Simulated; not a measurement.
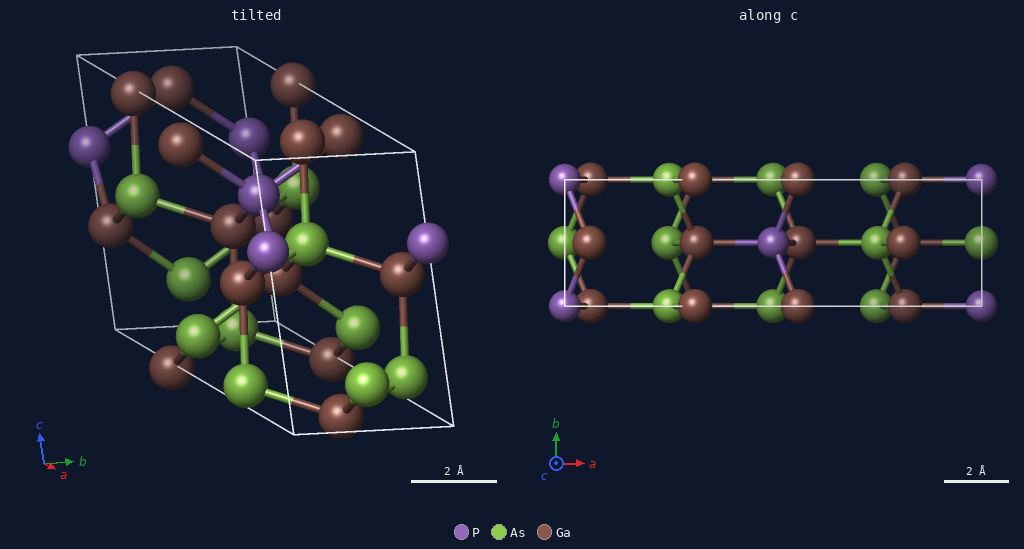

The crystal in a ball-and-stick representation, seen slightly off an axis and along the c axis. The edges of the conventional unit cell are marked.

Ga4As3P, space group Cm (No. 8), a = 14.733 Å, b = 3.958 Å, c = 6.847 Å, α = 90.00°, β = 117.68°, γ = 90.00°. Starting structure: a structure type filled with these elements by a generator (whether the compound takes this form wasn't checked). Earlier steps of the study, as a rule a relaxation of our own, may have changed the cell and positions, so they can lie some per cent off the listed ones. The program was used for an electronic-structure calculation on it.

This one geometry was computed with an electronic-structure code (DFT, plane waves, PAW) at five levels of theory: HSE06, PBE with spin-orbit coupling, PBE, PBE0 and r2SCAN. It was relaxed beforehand with r2SCAN.

Q: Which level gives the highest pressure at this volume, and what does that say about its equilibrium volume?

A: Highest: PBE with spin-orbit coupling (2.7 GPa) and PBE (2.7 GPa), which points to the largest equilibrium volume. Lowest, with the smallest volume: PBE0 (0.5 GPa) and r2SCAN (0.0 GPa). Levels within 0.5 GPa of each other can't be told apart.

Q: How does the band gap change with the level of theory?

A: PBE with spin-orbit coupling: a gap of 0.65 eV, direct; PBE: a gap of 0.74 eV, direct; r2SCAN: a gap of 1.18 eV, direct; HSE06: a gap of 1.55 eV, direct; PBE0: a gap of 2.17 eV, direct.

Q: Collect the results in a table.

A:
| level | cutoff (eV) | k-mesh of the run's cell | gap (eV) | pressure (GPa) |
| --- | --- | --- | --- | --- |
| HSE06 | 420 | 4×4×4 | 1.55 | 0.7 |
| PBE with spin-orbit coupling | 420 | 6×6×4 | 0.65 | 2.7 |
| PBE | 420 | 6×6×4 | 0.74 | 2.7 |
| PBE0 | 420 | 4×4×4 | 2.17 | 0.5 |
| r2SCAN | 500 | 6×6×4 | 1.18 | 0.0 |

Gaps are taken on the k-mesh, the band path or extra points of each run.

Run times: 5 timed runs behind this (inputs of 8 atoms) took 30 s to 6.5 min of wall time each (median 2.9 min), on 4 threads of Arm Neoverse V1. Among them: PBE band structure, 30 s; r2SCAN single point, 37 s; PBE0 single point, 6.4 min; HSE06 single point, 6.5 min. Launch command: `dft run input.yaml --threads 4 --pin off --max-ram 6451MiB --backend cpu --events-out ev --progress --plain --runs-dir out`. The times give a sense of scale, and aren't a controlled comparison. The hosts were shared, so the times are rough. The program was a development build.
